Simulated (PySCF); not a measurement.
## Electronic structure of C5H12O2Si in real space

The calculation's input:

```
{"job": {"kind": "nmr", "xc": "PBE0", "basis": "pcSseg-1"}, "charge": 0, "multiplicity": 1}
C     -3.331329    -0.030751     0.368664
O     -2.147965     0.704642     0.211221
C     -1.152072     0.042360    -0.538048
C     -0.008379     1.040711    -0.799235
Si     1.062255     0.152720     0.507462
O      2.442469    -0.578779     0.075878
C      3.746036    -0.078139     0.100442
C     -0.396529    -1.033679     0.275601
H     -3.778393    -0.272783    -0.604961
H     -4.015369     0.598974     0.934667
H     -3.164821    -0.966098     0.915916
H     -1.602864    -0.357527    -1.459547
H     -0.335290     2.059436    -0.614270
H      0.346454     0.977751    -1.825710
H      1.182777     0.870308     1.777257
H      3.973241     0.360118     1.074072
H      4.427742    -0.906775    -0.091601
H      3.880318     0.686001    -0.667648
H     -0.198988    -1.926800    -0.310952
H     -0.934442    -1.331013     1.170479
```

Run with:

```sh
OMP_NUM_THREADS=1 python probes_run.py task.json out
```

Geometry: GFN2-xTB.

Level of theory: PBE0/pcSseg-1, SCF density, gas phase, non-relativistic (PySCF).

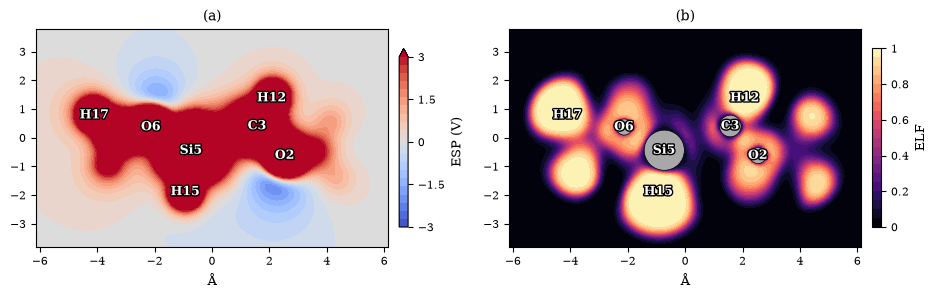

Figure 1. (a) electrostatic potential; (b) ELF on the plane of atoms O2, C3 and H12. Grey discs cover the atomic cores in the ELF map.

Q: What do the fields say about this system?

A:
- The plane passes through O, C, Si and H nuclei.
- C–O (1.41 Å): the ELF peaks at about 0.85 between the atoms; a shared but strongly polarised pair.
- Si–O (1.62 Å): the ELF peaks at about 0.85 between the atoms (a short, strongly polar bond).
- C–H (1.10 Å): the ELF climbs to about 1 towards the hydrogen, as it does in any bond to H (an ordinary covalent bond to hydrogen).
- Si–H (1.46 Å): the ELF climbs to about 1 towards the hydrogen.
- The ELF also peaks beside O2 and O6, away from the bonds: lone-pair regions.
- In this plane, outside the dense part of the molecule, the potential is most negative (−2.1 V) near O2.

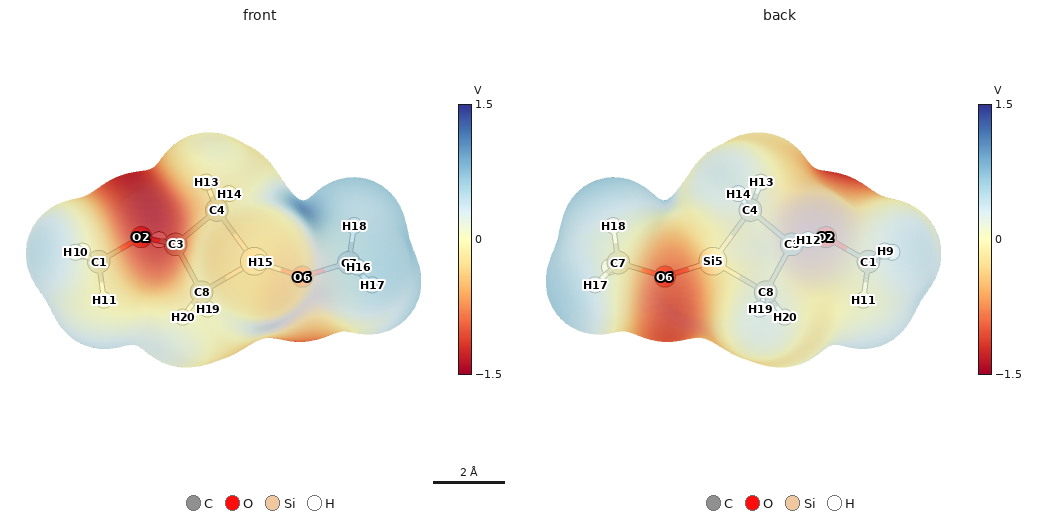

Figure 2. The electrostatic potential painted on the density surface at 0.001 e/bohr³, seen from the front and from behind; red is negative and blue positive.

Q: Describe the electrostatic potential map.

A: The most negative region (about −1.4 V, or −32 kcal/mol for a unit charge) lies over O2, the most positive (about +1.0 V, or +23 kcal/mol for a unit charge) over Si5. O2 is a likely acceptor of a hydrogen bond.

Cost: the PBE0/pcSseg-1 NMR shielding run behind this (20 atoms in its input) took 45 s of wall time on one thread of Arm Neoverse V1, with a peak memory of 0.91 GiB. The host was shared with other jobs.
